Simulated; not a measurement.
# HfN/PtO₂/HfN, plane by plane

A film of PtO₂ between HfN on both sides, with empty space beyond the electrodes. The picture shows the structure after relaxing the atoms with PBE with D3(BJ) dispersion.

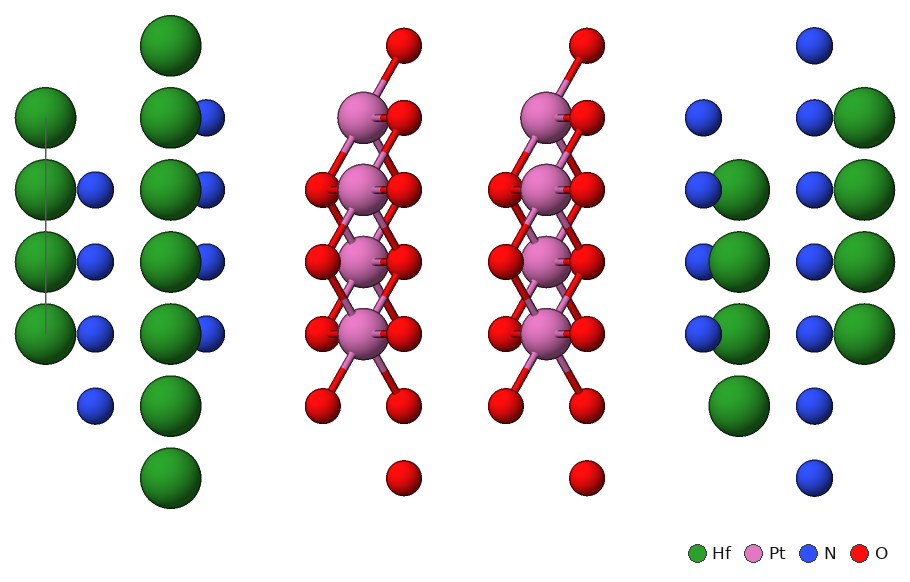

Left to right the picture shows four planes of HfN, six planes that each hold Pt or O, and four planes of HfN. From its first to its last plane the PtO₂ film measures 5.87 Å. On both sides the electrode's nearest plane stands 2.59 Å away. To share one net in the plane, the materials are stretched (+) or compressed (−) along the interface: PtO₂ by +2.7 %.

| plane | atoms | distance to the next (Å) |
| --- | --- | --- |
| 1 | 1 Hf | 1.11 |
| 2 | 1 N | 1.67 |
| 3 | 1 Hf | 0.79 |
| 4 | 1 N | 2.59 |
| 5 | 1 O | 0.90 |
| 6 | 1 Pt | 0.90 |
| 7 | 1 O | 2.27 |
| 8 | 1 O | 0.90 |
| 9 | 1 Pt | 0.90 |
| 10 | 1 O | 2.59 |
| 11 | 1 N | 0.79 |
| 12 | 1 Hf | 1.67 |
| 13 | 1 N | 1.11 |
| 14 | 1 Hf |  |

Run time: 87 s on 4 threads of Arm Neoverse V2, shared host (relaxation of atoms, PBE+D3(BJ), Hf2PtN2O2, 14 atoms, k-mesh 8×8×1, cutoff 420 eV).
